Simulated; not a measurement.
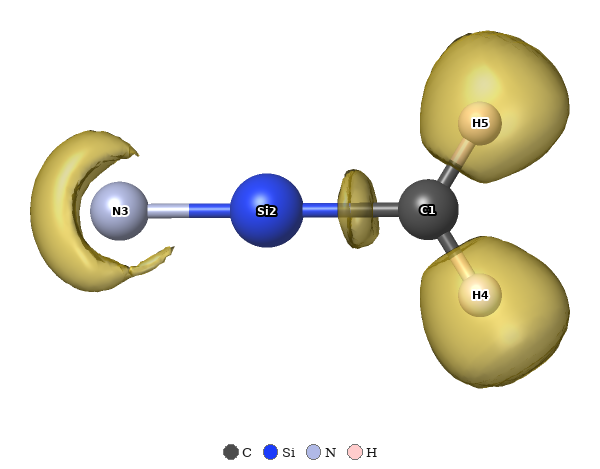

The picture shows: CH2NSi (SMILES [CH2+][Si]#N) (charge +1). Isosurface of the electron localisation function at 0.9 (yellow), seen across its widest extent. Core shells and regions of very low density are left out.

These are results of RKS B3LYP-D4/def2-SVP, not measurements.

```yaml
atoms:
  - { symbol: C, position_ang: [-0.3326, 0.5846, -0.4464] }
  - { symbol: Si, position_ang: [0.3989, -0.7026, 0.5355] }
  - { symbol: N, position_ang: [1.0675, -1.8753, 1.4322] }
  - { symbol: H, position_ang: [-0.4888, 0.4550, -1.5292] }
  - { symbol: H, position_ang: [-0.6449, 1.5383, 0.0079] }
```

### Identify the bonds, lone pairs and shells in this picture.

The ELF exceeds this value in one region between bonded C–Si atoms (shared pairs), two regions around hydrogen nuclei and one lobe on N, pointing away from the bonds (lone pairs).

Values along some short contacts:
Si–N (1.62 Å): the ELF peaks at about 0.85 between the atoms, as expected for a polar covalent bond. C–Si (1.78 Å): the ELF peaks at about 0.95 between the atoms; localised, covalent bonding.

Time and hardware: the B3LYP-D4/def2-SVP relaxation behind this (5 atoms in its input) took 4.5 s of wall time on one thread of Intel Xeon Platinum 8488C (Sapphire Rapids). Command: `dft run input.yaml --threads 1 --pin off --max-ram 2048MiB --backend cpu --events-out ev --progress --plain --runs-dir out`. The host was shared, and the program was a development build.
